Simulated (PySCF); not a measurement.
**C$_{4}$H$_{13}$NOSi: density, localisation and related maps**

Input

```
{"job": {"kind": "nmr", "xc": "PBE0", "basis": "pcSseg-1"}, "charge": 0, "multiplicity": 1}
C     -0.767684    -0.156345    -1.281457
C     -0.709065     0.184586     0.209931
C     -1.589762     1.403634     0.499478
C     -1.184047    -1.006644     1.045807
Si     1.068003     0.644085     0.684556
N      2.072906    -0.727350     0.357179
O      1.637710     1.951452    -0.185851
H     -0.441013     0.695281    -1.900359
H     -0.124608    -1.014813    -1.531886
H     -1.799468    -0.407243    -1.585602
H     -2.634855     1.207741     0.200700
H     -1.593506     1.658003     1.571772
H     -1.241507     2.291844    -0.051168
H     -1.099646    -0.808772     2.127288
H     -0.613704    -1.924567     0.827758
H     -2.245148    -1.230426     0.835164
H      1.091767     1.140143     2.094302
H      1.677553    -1.658756     0.417505
H      3.043349    -0.734757     0.651354
H      1.907821     1.739104    -1.084543
```

Command:

```sh
OMP_NUM_THREADS=1 python probes_run.py task.json out
```

Geometry: PBE0-D3(BJ)/def2-SVP.

Method: PBE0/pcSseg-1, SCF density, gas phase, non-relativistic (PySCF 2.14.0).

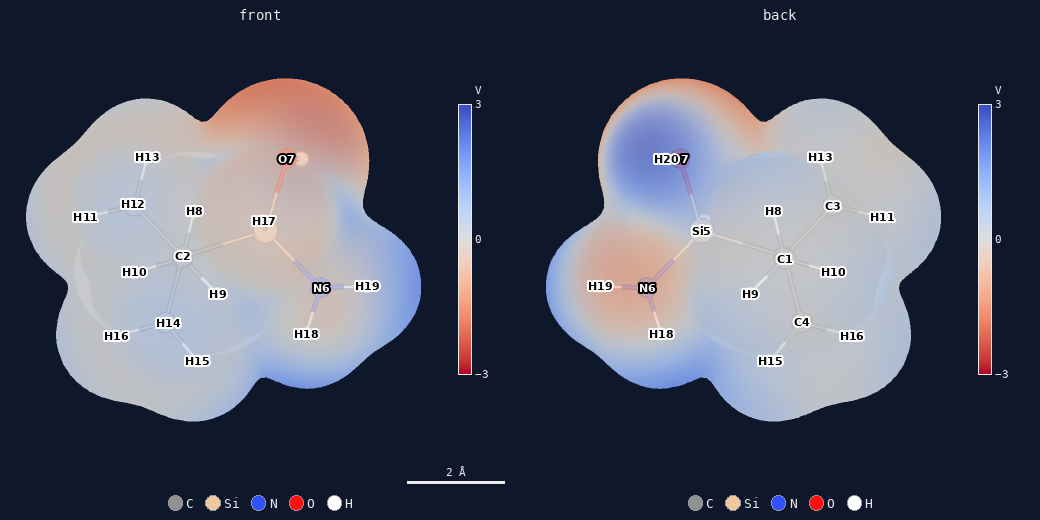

Figure 1. The molecular electrostatic potential painted on the density surface at 0.002 e/bohr³, seen from the front and from behind; the colour scale runs from red (negative) to blue (positive).

> Where is the surface potential most negative and most positive?

The most negative region (about −1.7 V, or −39 kcal/mol for a unit charge) lies over O7, the most positive (about +2.1 V, or +48 kcal/mol for a unit charge) over H20. O7 is a likely acceptor of a hydrogen bond.

> What dipole moment does the calculation give?

Its dipole moment is 2.13 D.

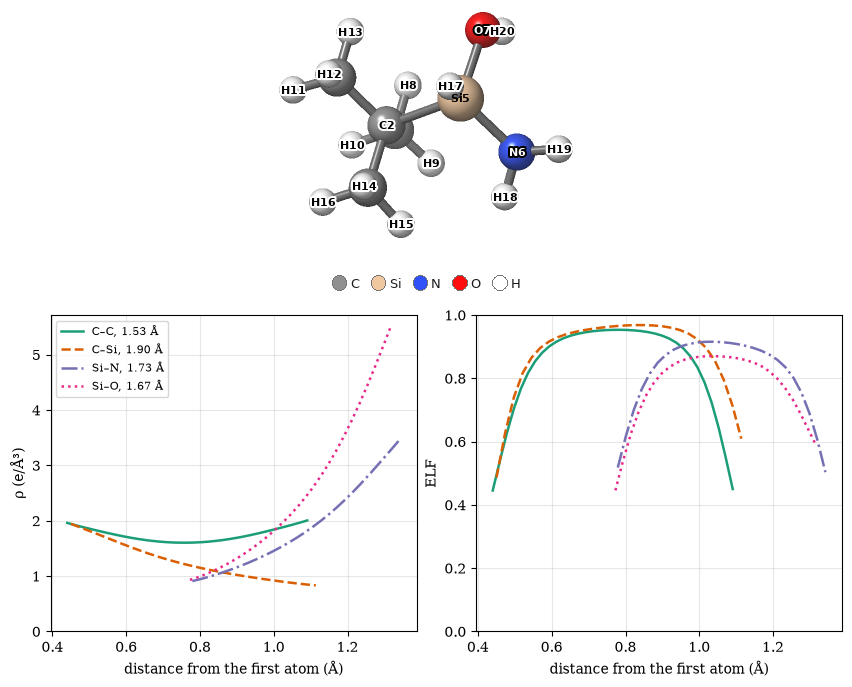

Figure 2. Total electron density and ELF along straight lines between neighbouring atoms. The curves leave out the atomic cores. The structure is drawn too.

> Compare the contacts.

C–C (1.53 Å): ρ at the midpoint is about 1.6 e/Å³; the ELF peaks at about 0.95 between the atoms; a shared electron pair.
C–Si (1.90 Å): ρ at the midpoint is about 0.97 e/Å³; the ELF peaks at about 0.95 between the atoms; localised, covalent bonding.
Si–N (1.73 Å): ρ is about 1.1 e/Å³ halfway; the ELF peaks at about 0.90 between the atoms (a shared but strongly polarised pair).
Si–O (1.67 Å): ρ at the midpoint is about 1.1 e/Å³; the ELF peaks at about 0.85 between the atoms; a shared but strongly polarised pair.

Cost: the PBE0/pcSseg-1 NMR shielding run behind this (20 atoms in its input) took 39 s (wall time) on one thread of Arm Neoverse V2, with a peak memory of 0.98 GiB. The host was shared with other jobs, which can slow a run.
